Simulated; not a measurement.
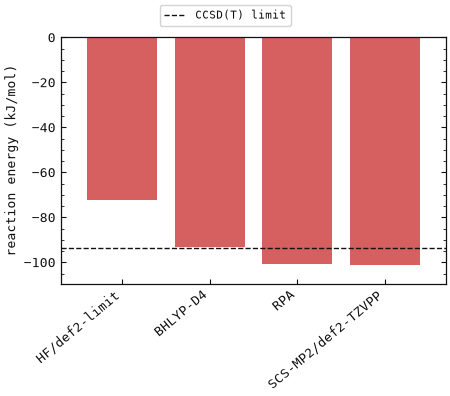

Electronic reaction energy of GaNH₄O ([NH2][GaH][OH]) + CH₃ ([CH3]) [doublet] → GaNH₃O ([NH2][Ga][OH]) [doublet] + CH₄ (C) (SMILES in brackets) at several levels (functionals in def2-TZVPP unless a basis is named), isolated molecules at PBE0-D4 triple-zeta geometries, minima by their frequencies, no zero-point or thermal terms. The line is frozen-core CCSD(T) at the basis limit (MP2 extrapolated from triple and quadruple zeta, plus CCSD(T) less MP2 in a smaller set). RPA holds a correlation term that converges slowly with the basis, so part of the distance to the limit is basis error. The distance of SCS-MP2/def2-TZVPP to the limit includes basis error. The limit lies 4.2 kJ/mol from CCSD(T)/def2-TZVPP, so the line itself is uncertain by a part of that.

What range do the values span, the line included?

From −101.4 kJ/mol (SCS-MP2/def2-TZVPP) to −72.1 kJ/mol (HF/def2-limit).

Give the values.

```tsv
level	kJ/mol	less CCSD(T) limit
HF/def2-limit	−72.1	21.6
BHLYP-D4	−93.3	0.4
RPA	−100.7	−7.0
SCS-MP2/def2-TZVPP	−101.4	−7.6
CCSD(T) limit	−93.7	0.0
```

Note: no scalar relativity up to krypton; outer-core shells are correlated without core-valence functions, which makes the correlated values less sure.
